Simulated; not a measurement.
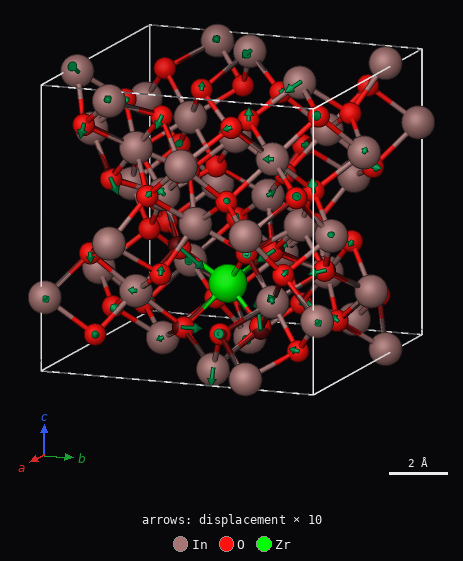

This is a relaxation of a defect cell of composition In31O48Zr (cell charge +1). The starting structure is drawn faded, the final one solid; green arrows show the displacements, magnified 10 times.

A ball-and-stick model of the cell of the calculation, seen slightly off an axis.

The atoms of the start lie slightly off their symmetric places, so part of the fall in energy undoes that.

Method: DFT, PBEsol, PAW, plane waves. Settings: plane-wave cutoff 420 eV; k-point mesh 1 × 1 × 1; mesh shifted by (0.25, 0.25, 0.25); no spin polarisation; atoms relaxed in a fixed cell; force threshold 0.03 eV/Å; at most 80 steps.

Atoms of which element are displaced furthest, and by how much?

Answer. Oxygen: up to 0.14 Å, against 0.10 Å for indium.

What happened in the run?

Answer. The largest moves, 0.14 Å, are those of O atoms. Largest moves by element: O 0.14 Å, In 0.10 Å, Zr 0.02 Å. The cell doesn't change. Some distances before and after: O–Zr 2.236 → 2.090 Å, In–O 2.167 → 2.296 Å, In–O 2.325 → 2.218 Å, O–Zr 2.196 → 2.091 Å. Among the angles between lasting bonds that change: In–O–In 105.7° → 98.6°, O–In–O 81.8° → 75.3°, In–O–In 127.5° → 121.6°. After 3 geometry steps the energy has fallen by 1.338 eV per cell of the calculation. Largest force component: 1.6 eV/Å at the start, 0.011 eV/Å at the end.

Limits of the set-up: the cell is charged, on a uniform background, and energies carry no finite-size correction.

The PBEsol relaxation behind this (80 atoms in its input) took 5 s (wall time) on one NVIDIA GB200 GPU, with 8 threads of Arm Neoverse V2. The command was `dft run in.yaml --threads 8 --pin off --max-ram 118750MiB --runs-dir r --events-out ev --progress --plain --backend cuda --devices 0, --max-vram 170GiB`. The host was shared, and the program was a development build.
